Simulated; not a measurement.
## Molecular dynamics of ZrH2Cl2F2 (part 1 of 4)

System: ZrH2Cl2F2.
Method: RKS PBE0-D4/def2-SVP.

It belongs to a series of runs on one base structure; here: dynamics from the highest image of the converged band. Figures and captions count atoms from 1; the log counts them from 0 in places.

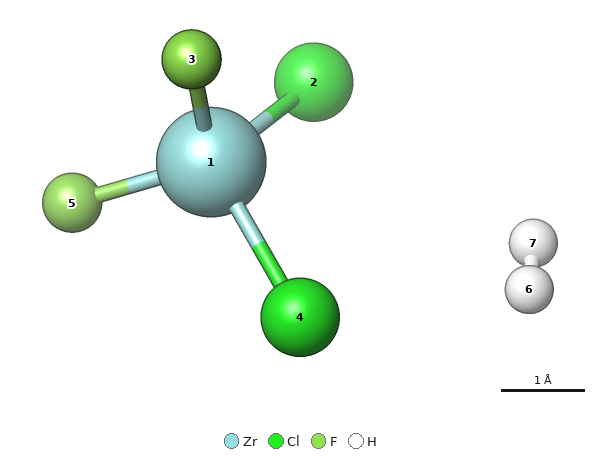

The input geometry (ball-and-stick view, seen at a tilt; atoms are numbered from 1 in the order of the input). Sticks mark near contacts. Bond lengths as drawn: Cl–Zr 2.34 Å, F–Zr 1.88 Å and H–H 0.76 Å.

## Input
```yaml
crystal:
  periodic: [false, false, false]
  atoms:
    - { symbol: Zr, position_ang: [0.043697, -0.525587, -0.238186] }
    - { symbol: Cl, position_ang: [0.577221, -0.458429, 2.03487] }
    - { symbol: F, position_ang: [1.490761, -1.253618, -1.199918] }
    - { symbol: Cl, position_ang: [-0.420079, 1.617842, -1.042856] }
    - { symbol: F, position_ang: [-1.462043, -1.628063, -0.495871] }
    - { symbol: H, position_ang: [0.394794, 3.257838, 1.713086] }
    - { symbol: H, position_ang: [0.598247, 2.860819, 2.329377] }
basis:
  gaussian: { orbitals: def2-SVP }
hamiltonian:
  xc: pbe0
  dispersion: d4
md:
  timestep: 0.5
  n_steps: 200
  ensemble: nve
  temperature: 300.0
  initial_velocities: maxwell_boltzmann
  seed: 3383
```

Launch command:
```bash
dft run input.yaml --threads 2 --pin off --max-ram 3072MiB --backend cpu --events-out ev --progress --plain --runs-dir out
```

## What the program printed
```
Engine: dft, aarch64-unknown-linux-gnu
Functional definition: PBE0
  parameter a = 0.25
  parameter kappa = 0.804
  parameter beta = 0.06672455060314922
  exchange = (1 - a)*pbe_x(kappa = kappa, mu = beta*pi^2/3) + a*exact_x
  correlation = pbe_c(beta = beta)
1078 factors; integrals over basis functions are off by at most 2.8e-4 eV
mean field evaluation 1: about -31770.1623 eV, gradient 4.9e1 eV
mean field evaluation 2: about -31746.0560 eV, gradient 1.3e2 eV
mean field evaluation 4: about -31774.3840 eV, gradient 2.5e0 eV
mean field evaluation 8: about -31774.4386 eV, gradient 2.0e-1 eV
mean field evaluation 16: about -31774.4387 eV, gradient 6.0e-6 eV
mean field -31774.43871484 eV, -1167.6890852823 hartree, gradient 7.7e-6 eV, S^2 0.000000; 0 other end points of the search recorded, 0 dependent functions left out
the calculation of the forces begins
reference -31774.43877431 eV, -1167.6890874678 hartree; 33, 33 occupied and 72, 72 virtual orbitals, 1078 factors
md step     0: t =     0.00 fs  T =   300.0 K  F+E_penalty+E_count = -31774.58403537 eV  E_kin = 0.193890 eV  conserved = -31774.39014538 eV  (28 SCF iters)
these checks for a lower state are left out or cut short: starts, cluster_reference, orbital_swaps, neighbouring_geometries, increment
1078 factors; integrals over basis functions are off by at most 2.8e-4 eV
mean field -31774.43327864 eV, -1167.6888855055 hartree, gradient 8.7e-6 eV, S^2 0.000000; 0 other end points of the search recorded, 0 dependent functions left out
the calculation of the forces begins
reference -31774.43333816 eV, -1167.6888876930 hartree; 33, 33 occupied and 72, 72 virtual orbitals, 1078 factors
md step     1: t =     0.50 fs  T =   291.6 K  F+E_penalty+E_count = -31774.57843297 eV  E_kin = 0.188493 eV  conserved = -31774.38994000 eV  (26 SCF iters, 3 dispersion substeps)
[... from here on the SCF iterations and repeated set-up lines of each step are left out, up to the last step ...]
md step     2: t =     1.00 fs  T =   272.1 K  F+E_penalty+E_count = -31774.56520391 eV  E_kin = 0.175884 eV  conserved = -31774.38932033 eV  (26 SCF iters, 3 dispersion substeps)
md step     3: t =     1.50 fs  T =   255.3 K  F+E_penalty+E_count = -31774.55373449 eV  E_kin = 0.164980 eV  conserved = -31774.38875478 eV  (25 SCF iters, 3 dispersion substeps)
md step     4: t =     2.00 fs  T =   253.1 K  F+E_penalty+E_count = -31774.55237382 eV  E_kin = 0.163602 eV  conserved = -31774.38877182 eV  (26 SCF iters, 3 dispersion substeps)
md step     5: t =     2.50 fs  T =   265.4 K  F+E_penalty+E_count = -31774.56087375 eV  E_kin = 0.171522 eV  conserved = -31774.38935222 eV  (25 SCF iters, 3 dispersion substeps)
md step     6: t =     3.00 fs  T =   279.6 K  F+E_penalty+E_count = -31774.57065706 eV  E_kin = 0.180704 eV  conserved = -31774.38995346 eV  (24 SCF iters, 3 dispersion substeps)
md step     7: t =     3.50 fs  T =   282.3 K  F+E_penalty+E_count = -31774.57259294 eV  E_kin = 0.182466 eV  conserved = -31774.39012704 eV  (25 SCF iters, 3 dispersion substeps)
md step     8: t =     4.00 fs  T =   269.1 K  F+E_penalty+E_count = -31774.56377595 eV  E_kin = 0.173920 eV  conserved = -31774.38985601 eV  (25 SCF iters, 3 dispersion substeps)
md step     9: t =     4.50 fs  T =   245.6 K  F+E_penalty+E_count = -31774.54813005 eV  E_kin = 0.158736 eV  conserved = -31774.38939455 eV  (25 SCF iters, 3 dispersion substeps)
md step    10: t =     5.00 fs  T =   222.3 K  F+E_penalty+E_count = -31774.53270383 eV  E_kin = 0.143700 eV  conserved = -31774.38900400 eV  (25 SCF iters, 3 dispersion substeps)
md step    11: t =     5.50 fs  T =   208.4 K  F+E_penalty+E_count = -31774.52354921 eV  E_kin = 0.134713 eV  conserved = -31774.38883655 eV  (26 SCF iters, 3 dispersion substeps)
md step    12: t =     6.00 fs  T =   207.8 K  F+E_penalty+E_count = -31774.52326801 eV  E_kin = 0.134328 eV  conserved = -31774.38894042 eV  (26 SCF iters, 3 dispersion substeps)
md step    13: t =     6.50 fs  T =   218.1 K  F+E_penalty+E_count = -31774.53025054 eV  E_kin = 0.140965 eV  conserved = -31774.38928581 eV  (25 SCF iters, 3 dispersion substeps)
md step    14: t =     7.00 fs  T =   231.2 K  F+E_penalty+E_count = -31774.53914088 eV  E_kin = 0.149395 eV  conserved = -31774.38974589 eV  (25 SCF iters, 3 dispersion substeps)
md step    15: t =     7.50 fs  T =   236.4 K  F+E_penalty+E_count = -31774.54288161 eV  E_kin = 0.152803 eV  conserved = -31774.39007822 eV  (25 SCF iters, 3 dispersion substeps)
md step    16: t =     8.00 fs  T =   226.8 K  F+E_penalty+E_count = -31774.53657993 eV  E_kin = 0.146573 eV  conserved = -31774.39000727 eV  (25 SCF iters, 3 dispersion substeps)
md step    17: t =     8.50 fs  T =   204.5 K  F+E_penalty+E_count = -31774.52161298 eV  E_kin = 0.132146 eV  conserved = -31774.38946730 eV  (25 SCF iters, 3 dispersion substeps)
md step    18: t =     9.00 fs  T =   181.7 K  F+E_penalty+E_count = -31774.50627706 eV  E_kin = 0.117455 eV  conserved = -31774.38882193 eV  (25 SCF iters, 3 dispersion substeps)
md step    19: t =     9.50 fs  T =   172.5 K  F+E_penalty+E_count = -31774.50016242 eV  E_kin = 0.111511 eV  conserved = -31774.38865117 eV  (26 SCF iters, 3 dispersion substeps)
md step    20: t =    10.00 fs  T =   180.5 K  F+E_penalty+E_count = -31774.50577766 eV  E_kin = 0.116656 eV  conserved = -31774.38912129 eV  (26 SCF iters, 3 dispersion substeps)
md step    21: t =    10.50 fs  T =   195.6 K  F+E_penalty+E_count = -31774.51619987 eV  E_kin = 0.126421 eV  conserved = -31774.38977863 eV  (25 SCF iters, 3 dispersion substeps)
md step    22: t =    11.00 fs  T =   203.4 K  F+E_penalty+E_count = -31774.52152744 eV  E_kin = 0.131438 eV  conserved = -31774.39008970 eV  (29 SCF iters, 3 dispersion substeps)
md step    23: t =    11.50 fs  T =   196.3 K  F+E_penalty+E_count = -31774.51678941 eV  E_kin = 0.126868 eV  conserved = -31774.38992097 eV  (25 SCF iters, 3 dispersion substeps)
md step    24: t =    12.00 fs  T =   177.6 K  F+E_penalty+E_count = -31774.50428194 eV  E_kin = 0.114799 eV  conserved = -31774.38948323 eV  (25 SCF iters, 3 dispersion substeps)
md step    25: t =    12.50 fs  T =   157.2 K  F+E_penalty+E_count = -31774.49062237 eV  E_kin = 0.101567 eV  conserved = -31774.38905520 eV  (25 SCF iters, 3 dispersion substeps)
md step    26: t =    13.00 fs  T =   144.8 K  F+E_penalty+E_count = -31774.48242440 eV  E_kin = 0.093602 eV  conserved = -31774.38882239 eV  (25 SCF iters, 3 dispersion substeps)
md step    27: t =    13.50 fs  T =   146.1 K  F+E_penalty+E_count = -31774.48330368 eV  E_kin = 0.094445 eV  conserved = -31774.38885853 eV  (25 SCF iters, 3 dispersion substeps)
md step    28: t =    14.00 fs  T =   160.2 K  F+E_penalty+E_count = -31774.49269978 eV  E_kin = 0.103546 eV  conserved = -31774.38915402 eV  (24 SCF iters, 3 dispersion substeps)
md step    29: t =    14.50 fs  T =   180.1 K  F+E_penalty+E_count = -31774.50602563 eV  E_kin = 0.116416 eV  conserved = -31774.38960949 eV  (25 SCF iters, 3 dispersion substeps)
md step    30: t =    15.00 fs  T =   195.4 K  F+E_penalty+E_count = -31774.51626848 eV  E_kin = 0.126260 eV  conserved = -31774.39000880 eV  (25 SCF iters, 3 dispersion substeps)
md step    31: t =    15.50 fs  T =   197.1 K  F+E_penalty+E_count = -31774.51746471 eV  E_kin = 0.127398 eV  conserved = -31774.39006703 eV  (25 SCF iters, 3 dispersion substeps)
md step    32: t =    16.00 fs  T =   184.8 K  F+E_penalty+E_count = -31774.50904249 eV  E_kin = 0.119407 eV  conserved = -31774.38963519 eV  (25 SCF iters, 3 dispersion substeps)
md step    33: t =    16.50 fs  T =   168.3 K  F+E_penalty+E_count = -31774.49776526 eV  E_kin = 0.108802 eV  conserved = -31774.38896294 eV  (25 SCF iters, 3 dispersion substeps)
md step    34: t =    17.00 fs  T =   162.6 K  F+E_penalty+E_count = -31774.49370104 eV  E_kin = 0.105070 eV  conserved = -31774.38863068 eV  (25 SCF iters, 3 dispersion substeps)
md step    35: t =    17.50 fs  T =   174.5 K  F+E_penalty+E_count = -31774.50173740 eV  E_kin = 0.112772 eV  conserved = -31774.38896547 eV  (25 SCF iters, 3 dispersion substeps)
md step    36: t =    18.00 fs  T =   197.0 K  F+E_penalty+E_count = -31774.51694403 eV  E_kin = 0.127303 eV  conserved = -31774.38964140 eV  (25 SCF iters, 3 dispersion substeps)
md step    37: t =    18.50 fs  T =   215.2 K  F+E_penalty+E_count = -31774.52919054 eV  E_kin = 0.139113 eV  conserved = -31774.39007796 eV  (25 SCF iters, 3 dispersion substeps)
md step    38: t =    19.00 fs  T =   219.1 K  F+E_penalty+E_count = -31774.53163073 eV  E_kin = 0.141606 eV  conserved = -31774.39002475 eV  (25 SCF iters, 3 dispersion substeps)
md step    39: t =    19.50 fs  T =   209.1 K  F+E_penalty+E_count = -31774.52474531 eV  E_kin = 0.135115 eV  conserved = -31774.38963011 eV  (25 SCF iters, 3 dispersion substeps)
md step    40: t =    20.00 fs  T =   193.8 K  F+E_penalty+E_count = -31774.51441091 eV  E_kin = 0.125232 eV  conserved = -31774.38917885 eV  (25 SCF iters, 3 dispersion substeps)
md step    41: t =    20.50 fs  T =   183.6 K  F+E_penalty+E_count = -31774.50756582 eV  E_kin = 0.118678 eV  conserved = -31774.38888760 eV  (26 SCF iters, 3 dispersion substeps)
md step    42: t =    21.00 fs  T =   185.5 K  F+E_penalty+E_count = -31774.50873030 eV  E_kin = 0.119873 eV  conserved = -31774.38885695 eV  (26 SCF iters, 3 dispersion substeps)
md step    43: t =    21.50 fs  T =   200.0 K  F+E_penalty+E_count = -31774.51838098 eV  E_kin = 0.129284 eV  conserved = -31774.38909683 eV  (26 SCF iters, 3 dispersion substeps)
md step    44: t =    22.00 fs  T =   221.7 K  F+E_penalty+E_count = -31774.53279146 eV  E_kin = 0.143260 eV  conserved = -31774.38953193 eV  (26 SCF iters, 3 dispersion substeps)
md step    45: t =    22.50 fs  T =   240.2 K  F+E_penalty+E_count = -31774.54524664 eV  E_kin = 0.155273 eV  conserved = -31774.38997364 eV  (26 SCF iters, 3 dispersion substeps)
md step    46: t =    23.00 fs  T =   245.9 K  F+E_penalty+E_count = -31774.54909457 eV  E_kin = 0.158954 eV  conserved = -31774.39014067 eV  (29 SCF iters, 3 dispersion substeps)
md step    47: t =    23.50 fs  T =   235.6 K  F+E_penalty+E_count = -31774.54210660 eV  E_kin = 0.152284 eV  conserved = -31774.38982283 eV  (26 SCF iters, 3 dispersion substeps)
md step    48: t =    24.00 fs  T =   217.0 K  F+E_penalty+E_count = -31774.52940251 eV  E_kin = 0.140243 eV  conserved = -31774.38915941 eV  (26 SCF iters, 3 dispersion substeps)
md step    49: t =    24.50 fs  T =   204.7 K  F+E_penalty+E_count = -31774.52101566 eV  E_kin = 0.132325 eV  conserved = -31774.38869065 eV  (26 SCF iters, 3 dispersion substeps)
md step    50: t =    25.00 fs  T =   208.9 K  F+E_penalty+E_count = -31774.52387478 eV  E_kin = 0.135007 eV  conserved = -31774.38886821 eV  (26 SCF iters, 3 dispersion substeps)
md step    51: t =    25.50 fs  T =   225.7 K  F+E_penalty+E_count = -31774.53536733 eV  E_kin = 0.145851 eV  conserved = -31774.38951657 eV  (25 SCF iters, 3 dispersion substeps)
md step    52: t =    26.00 fs  T =   241.0 K  F+E_penalty+E_count = -31774.54582251 eV  E_kin = 0.155772 eV  conserved = -31774.39005072 eV  (25 SCF iters, 3 dispersion substeps)
md step    53: t =    26.50 fs  T =   242.7 K  F+E_penalty+E_count = -31774.54697544 eV  E_kin = 0.156865 eV  conserved = -31774.39011040 eV  (25 SCF iters, 3 dispersion substeps)
md step    54: t =    27.00 fs  T =   228.7 K  F+E_penalty+E_count = -31774.53756221 eV  E_kin = 0.147795 eV  conserved = -31774.38976723 eV  (24 SCF iters, 3 dispersion substeps)
md step    55: t =    27.50 fs  T =   206.3 K  F+E_penalty+E_count = -31774.52259948 eV  E_kin = 0.133301 eV  conserved = -31774.38929887 eV  (25 SCF iters, 3 dispersion substeps)
md step    56: t =    28.00 fs  T =   186.1 K  F+E_penalty+E_count = -31774.50924888 eV  E_kin = 0.120300 eV  conserved = -31774.38894897 eV  (25 SCF iters, 3 dispersion substeps)
md step    57: t =    28.50 fs  T =   176.5 K  F+E_penalty+E_count = -31774.50293741 eV  E_kin = 0.114092 eV  conserved = -31774.38884591 eV  (26 SCF iters, 3 dispersion substeps)
md step    58: t =    29.00 fs  T =   179.9 K  F+E_penalty+E_count = -31774.50527081 eV  E_kin = 0.116251 eV  conserved = -31774.38901949 eV  (26 SCF iters, 3 dispersion substeps)
md step    59: t =    29.50 fs  T =   192.1 K  F+E_penalty+E_count = -31774.51355392 eV  E_kin = 0.124138 eV  conserved = -31774.38941555 eV  (25 SCF iters, 3 dispersion substeps)
md step    60: t =    30.00 fs  T =   203.9 K  F+E_penalty+E_count = -31774.52166009 eV  E_kin = 0.131787 eV  conserved = -31774.38987336 eV  (26 SCF iters, 3 dispersion substeps)
md step    61: t =    30.50 fs  T =   205.1 K  F+E_penalty+E_count = -31774.52265109 eV  E_kin = 0.132527 eV  conserved = -31774.39012429 eV  (26 SCF iters, 3 dispersion substeps)
md step    62: t =    31.00 fs  T =   190.4 K  F+E_penalty+E_count = -31774.51299552 eV  E_kin = 0.123078 eV  conserved = -31774.38991782 eV  (26 SCF iters, 3 dispersion substeps)
md step    63: t =    31.50 fs  T =   165.4 K  F+E_penalty+E_count = -31774.49618489 eV  E_kin = 0.106894 eV  conserved = -31774.38929095 eV  (24 SCF iters, 3 dispersion substeps)
md step    64: t =    32.00 fs  T =   144.0 K  F+E_penalty+E_count = -31774.48180286 eV  E_kin = 0.093088 eV  conserved = -31774.38871525 eV  (25 SCF iters, 3 dispersion substeps)
md step    65: t =    32.50 fs  T =   138.8 K  F+E_penalty+E_count = -31774.47840245 eV  E_kin = 0.089675 eV  conserved = -31774.38872718 eV  (24 SCF iters, 3 dispersion substeps)
md step    66: t =    33.00 fs  T =   149.3 K  F+E_penalty+E_count = -31774.48581248 eV  E_kin = 0.096502 eV  conserved = -31774.38931081 eV  (24 SCF iters, 3 dispersion substeps)
md step    67: t =    33.50 fs  T =   163.2 K  F+E_penalty+E_count = -31774.49536399 eV  E_kin = 0.105446 eV  conserved = -31774.38991756 eV  (25 SCF iters, 3 dispersion substeps)
md step    68: t =    34.00 fs  T =   166.6 K  F+E_penalty+E_count = -31774.49776538 eV  E_kin = 0.107673 eV  conserved = -31774.39009245 eV  (25 SCF iters, 3 dispersion substeps)
md step    69: t =    34.50 fs  T =   155.0 K  F+E_penalty+E_count = -31774.48999722 eV  E_kin = 0.100179 eV  conserved = -31774.38981862 eV  (24 SCF iters, 3 dispersion substeps)
md step    70: t =    35.00 fs  T =   134.0 K  F+E_penalty+E_count = -31774.47594928 eV  E_kin = 0.086597 eV  conserved = -31774.38935252 eV  (29 SCF iters, 3 dispersion substeps)
md step    71: t =    35.50 fs  T =   114.1 K  F+E_penalty+E_count = -31774.46269716 eV  E_kin = 0.073738 eV  conserved = -31774.38895904 eV  (25 SCF iters, 3 dispersion substeps)
md step    72: t =    36.00 fs  T =   104.5 K  F+E_penalty+E_count = -31774.45633101 eV  E_kin = 0.067537 eV  conserved = -31774.38879445 eV  (25 SCF iters, 3 dispersion substeps)
md step    73: t =    36.50 fs  T =   109.1 K  F+E_penalty+E_count = -31774.45941250 eV  E_kin = 0.070503 eV  conserved = -31774.38890905 eV  (24 SCF iters, 3 dispersion substeps)
md step    74: t =    37.00 fs  T =   125.2 K  F+E_penalty+E_count = -31774.47015910 eV  E_kin = 0.080890 eV  conserved = -31774.38926873 eV  (25 SCF iters, 3 dispersion substeps)
md step    75: t =    37.50 fs  T =   144.3 K  F+E_penalty+E_count = -31774.48299438 eV  E_kin = 0.093256 eV  conserved = -31774.38973842 eV  (25 SCF iters, 3 dispersion substeps)
md step    76: t =    38.00 fs  T =   155.8 K  F+E_penalty+E_count = -31774.49075113 eV  E_kin = 0.100682 eV  conserved = -31774.39006875 eV  (24 SCF iters, 3 dispersion substeps)
md step    77: t =    38.50 fs  T =   152.6 K  F+E_penalty+E_count = -31774.48863636 eV  E_kin = 0.098652 eV  conserved = -31774.38998471 eV  (24 SCF iters, 3 dispersion substeps)
md step    78: t =    39.00 fs  T =   137.5 K  F+E_penalty+E_count = -31774.47830038 eV  E_kin = 0.088867 eV  conserved = -31774.38943335 eV  (25 SCF iters, 3 dispersion substeps)
md step    79: t =    39.50 fs  T =   123.0 K  F+E_penalty+E_count = -31774.46826692 eV  E_kin = 0.079469 eV  conserved = -31774.38879818 eV  (25 SCF iters, 3 dispersion substeps)
md step    80: t =    40.00 fs  T =   122.8 K  F+E_penalty+E_count = -31774.46801318 eV  E_kin = 0.079353 eV  conserved = -31774.38865979 eV  (25 SCF iters, 3 dispersion substeps)
md step    81: t =    40.50 fs  T =   139.9 K  F+E_penalty+E_count = -31774.47957339 eV  E_kin = 0.090414 eV  conserved = -31774.38915940 eV  (26 SCF iters, 3 dispersion substeps)
md step    82: t =    41.00 fs  T =   163.6 K  F+E_penalty+E_count = -31774.49554378 eV  E_kin = 0.105722 eV  conserved = -31774.38982221 eV  (24 SCF iters, 3 dispersion substeps)
md step    83: t =    41.50 fs  T =   179.1 K  F+E_penalty+E_count = -31774.50585866 eV  E_kin = 0.115739 eV  conserved = -31774.39012010 eV  (25 SCF iters, 3 dispersion substeps)
md step    84: t =    42.00 fs  T =   179.1 K  F+E_penalty+E_count = -31774.50565922 eV  E_kin = 0.115722 eV  conserved = -31774.38993736 eV  (25 SCF iters, 3 dispersion substeps)
md step    85: t =    42.50 fs  T =   166.9 K  F+E_penalty+E_count = -31774.49739272 eV  E_kin = 0.107898 eV  conserved = -31774.38949462 eV  (25 SCF iters, 3 dispersion substeps)
md step    86: t =    43.00 fs  T =   152.6 K  F+E_penalty+E_count = -31774.48771833 eV  E_kin = 0.098647 eV  conserved = -31774.38907126 eV  (25 SCF iters, 3 dispersion substeps)
md step    87: t =    43.50 fs  T =   145.9 K  F+E_penalty+E_count = -31774.48316938 eV  E_kin = 0.094318 eV  conserved = -31774.38885104 eV  (26 SCF iters, 3 dispersion substeps)
md step    88: t =    44.00 fs  T =   152.0 K  F+E_penalty+E_count = -31774.48717139 eV  E_kin = 0.098265 eV  conserved = -31774.38890593 eV  (26 SCF iters, 3 dispersion substeps)
md step    89: t =    44.50 fs  T =   169.7 K  F+E_penalty+E_count = -31774.49886746 eV  E_kin = 0.109647 eV  conserved = -31774.38922035 eV  (26 SCF iters, 3 dispersion substeps)
md step    90: t =    45.00 fs  T =   191.4 K  F+E_penalty+E_count = -31774.51336571 eV  E_kin = 0.123681 eV  conserved = -31774.38968462 eV  (25 SCF iters, 3 dispersion substeps)
md step    91: t =    45.50 fs  T =   206.5 K  F+E_penalty+E_count = -31774.52353890 eV  E_kin = 0.133467 eV  conserved = -31774.39007200 eV  (25 SCF iters, 3 dispersion substeps)
md step    92: t =    46.00 fs  T =   206.7 K  F+E_penalty+E_count = -31774.52365952 eV  E_kin = 0.133562 eV  conserved = -31774.39009739 eV  (25 SCF iters, 3 dispersion substeps)
md step    93: t =    46.50 fs  T =   192.0 K  F+E_penalty+E_count = -31774.51370727 eV  E_kin = 0.124075 eV  conserved = -31774.38963231 eV  (25 SCF iters, 3 dispersion substeps)
md step    94: t =    47.00 fs  T =   173.3 K  F+E_penalty+E_count = -31774.50097286 eV  E_kin = 0.112012 eV  conserved = -31774.38896039 eV  (29 SCF iters, 3 dispersion substeps)
md step    95: t =    47.50 fs  T =   165.3 K  F+E_penalty+E_count = -31774.49553207 eV  E_kin = 0.106862 eV  conserved = -31774.38866971 eV  (26 SCF iters, 3 dispersion substeps)
md step    96: t =    48.00 fs  T =   174.3 K  F+E_penalty+E_count = -31774.50166901 eV  E_kin = 0.112623 eV  conserved = -31774.38904624 eV  (26 SCF iters, 3 dispersion substeps)
md step    97: t =    48.50 fs  T =   192.0 K  F+E_penalty+E_count = -31774.51382306 eV  E_kin = 0.124101 eV  conserved = -31774.38972222 eV  (25 SCF iters, 3 dispersion substeps)
md step    98: t =    49.00 fs  T =   203.8 K  F+E_penalty+E_count = -31774.52181260 eV  E_kin = 0.131690 eV  conserved = -31774.39012309 eV  (25 SCF iters, 3 dispersion substeps)
md step    99: t =    49.50 fs  T =   200.0 K  F+E_penalty+E_count = -31774.51927465 eV  E_kin = 0.129244 eV  conserved = -31774.39003096 eV  (25 SCF iters, 3 dispersion substeps)
```

Run time: the PBE0-D4/def2-SVP dynamics run behind this (7 atoms in its input) took 8.8 min of wall time on 2 threads of Arm Neoverse V2, with a peak memory of 0.24 GiB. The host was shared, so the time is rough. The program was a development build.
